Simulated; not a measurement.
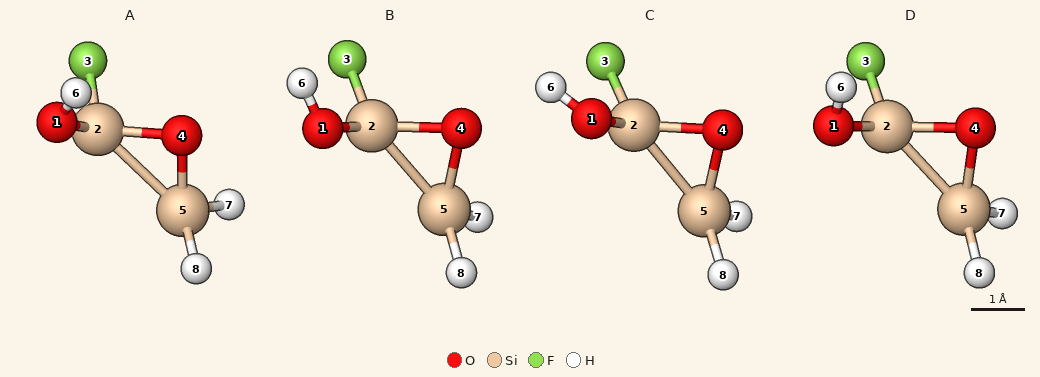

4 geometries from one relaxation of Si₂H₃O₂F (coarse preliminary run), in shuffled order. The picture is a ball-and-stick view, seen from a free direction.

The start comes from a force field.

The calculation used an electronic-structure code, RKS PBE-D4/def2-SVP. Settings: force threshold 0.03 eV/Å; at most 200 steps.

### Put them in the order of the run, from the start to the converged end.

A, D, B, C. They are steps 0, 6, 12, 25, at +22.0 kcal/mol, +1.18 kcal/mol, +0.56 kcal/mol relative to the last. After 20 accepted moves (25 points after the start) the energy has fallen by 22.0 kcal/mol. The largest force component goes from 4.6 to 0.022 eV/Å. The line search rejected the trial steps at points 7, 16, 18, 22, 24 of the run, counted from 0. The atom that moves furthest after the best rigid fit is H6 (0.95 Å). Largest moves by element: H 0.95 Å, O 0.42 Å, Si 0.40 Å, F 0.15 Å. Among the contacts that change: O4–Si5 1.588 → 1.774 Å, O1–Si2 1.584 → 1.656 Å, Si2–F3 1.569 → 1.635 Å, Si2–O4 1.626 → 1.689 Å. Bond angles that change, for instance: Si2–O4–Si5 89.5° → 79.2°, F3–Si2–O4 106.4° → 114.9°, H7–Si5–H8 117.8° → 109.8°. Among other motions, torsion angles change about O1–Si2 by about 100°.

The run behind this (8 atoms in its input) took 40 s on 2 threads of Arm Neoverse V1. Launch command: `dft run in.yaml --threads 2 --pin off --events-out ev --progress --plain --max-ram 4352MiB`. The host was shared, and the program was a development build.
